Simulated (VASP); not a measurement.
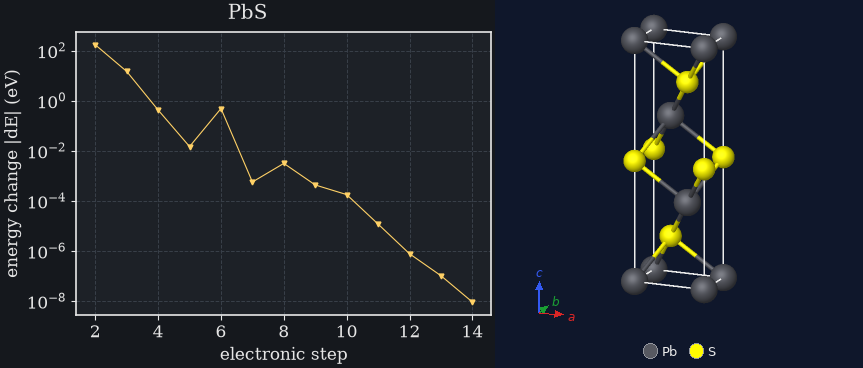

Beside the plot: the structure in its conventional cell.

The plot shows the electronic steps of a calculation: energy change |dE|.

PbS (2 atoms in the cell), run with VASP.

INCAR
```
ENCUT = 520.000000
SIGMA = 0.020000
EDIFF = 1.00e-07
GGA = PE
PREC = Accurate
IBRION = -1
ISIF = 2
ISMEAR = -1
NSW = 0
LASPH = .TRUE.
LCHARG = .FALSE.
LWAVE = .FALSE.
LREAL = .FALSE.
IVDW = 12
NBANDS = 22
NELM = 55
```

KPOINTS
```
KPOINTS created by Atomic Simulation Environment
0
Gamma
8 8 8
0 0 0
```

POSCAR
```
Pb S
 1.0000000000000000
     0.1207113021000000    3.0183269980000000    3.0183269980000000
     3.0183269980000000    0.1207113021000000    3.0183269980000000
     3.0183269980000000    3.0183269980000000    0.1207113021000000
 Pb  S
   1   1
Cartesian
  0.0000000000000000  0.0000000000000000  0.0000000000000000
  3.0786826490499988  3.0786826490499988  3.0786826490499988
```

**Did the calculation converge?**

The run converged; it took 14 steps. The energy change falls unevenly and jumps up by a factor of two or more twice on the way down, most sharply at step 6 (by a factor of about 30). The jump at step 6 comes where the charge density, held fixed for the first 5 steps, starts to be updated.

**What is the energy change at the start and at the end?**

It starts near 200 and ends near 9 × 10⁻⁹ eV.

Time and hardware: the VASP run behind this (2 atoms in its input) took 55 s of wall time on one MPI rank of Intel Xeon Platinum 8488C. Command: `mpirun -np 1 vasp_std`. The host was shared, so the time is rough.
